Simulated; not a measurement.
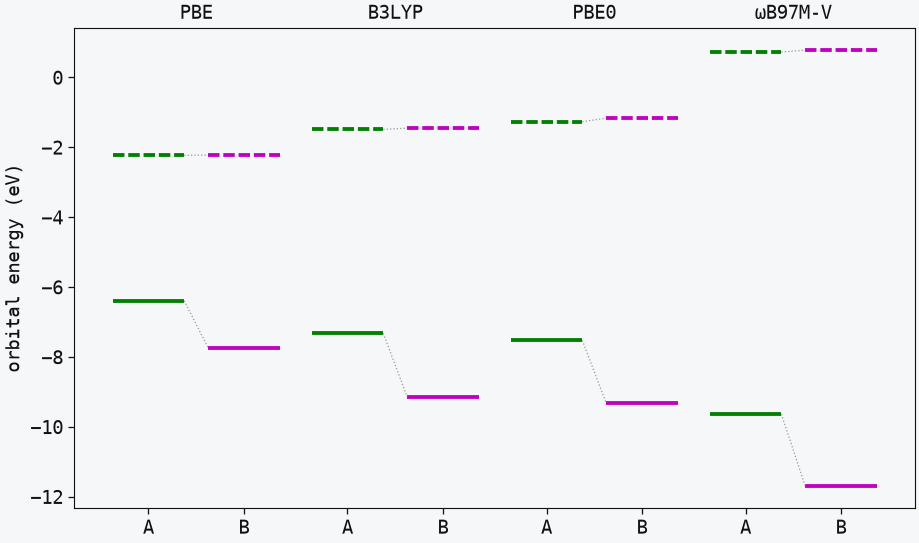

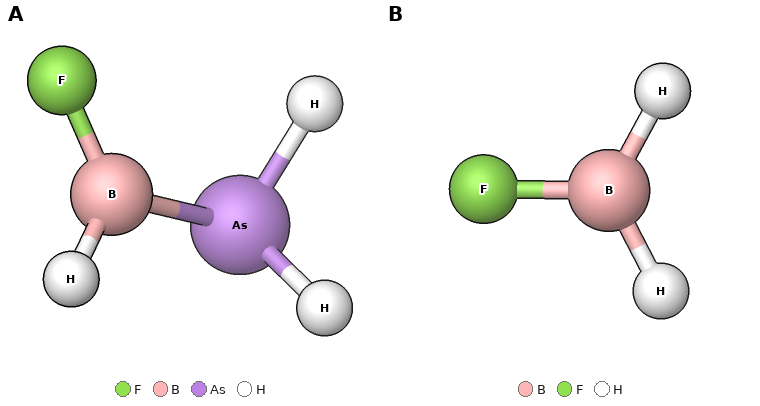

One change: A, BAsH₃F (SMILES FB[AsH2]), becomes B, BH₂F (SMILES BF). AsH₂ on B is replaced by H. HOMO (solid) and LUMO (dashed) computed in def2-TZVPP at PBE0-D4/def2-TZVP geometries, both minima by their frequencies, gas phase. Empty levels above zero depend strongly on the basis.

Question: What does the change do to HOMO and LUMO?

Answer: PBE: the HOMO falls by 1.34 eV, the LUMO hardly moves, and the separation goes from 4.17 to 5.51 eV. B3LYP: the HOMO falls by 1.82 eV, the LUMO rises by 0.03 eV, and the separation goes from 5.84 to 7.69 eV. PBE0: the HOMO falls by 1.80 eV, the LUMO rises by 0.10 eV, and the separation goes from 6.26 to 8.16 eV. ωB97M-V: the HOMO falls by 2.06 eV, the LUMO rises by 0.05 eV, and the separation goes from 10.36 to 12.48 eV.

Question: Do the functionals agree on the effect?

Answer: They agree on the direction for both levels; the HOMO shift lies between −2.06 and −1.34 eV and the LUMO shift between 0.00 and 0.10 eV, while the separations themselves differ by up to 7.0 eV between functionals.
